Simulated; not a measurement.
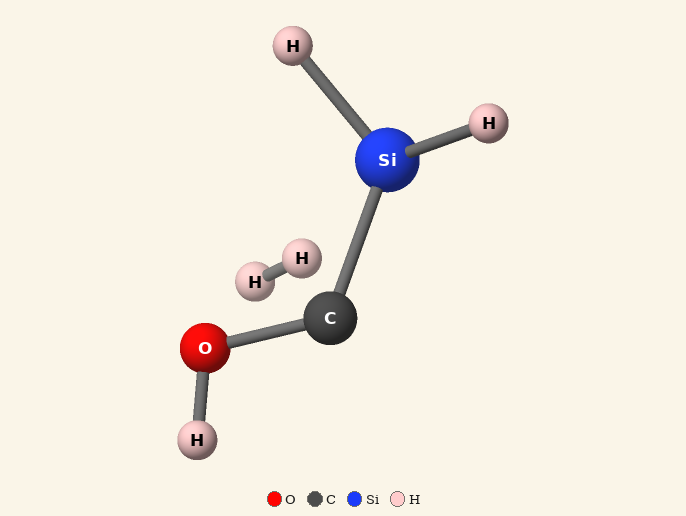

The species has charge −1 and is a spin singlet. Computed geometry: PBE-D4/def2-SVPD optimisation. No frequency run is at hand to confirm it as a minimum. Level of theory: RKS PBE-D4/def2-SVPD.

### What is the dispersion correction?

−15.1 kJ/mol.

Timing: the run behind this (8 atoms in its input) needed 90 s (wall time) on 2 threads of Intel Xeon Platinum 8175M. The host was shared, so the time is rough. The program was a development build.
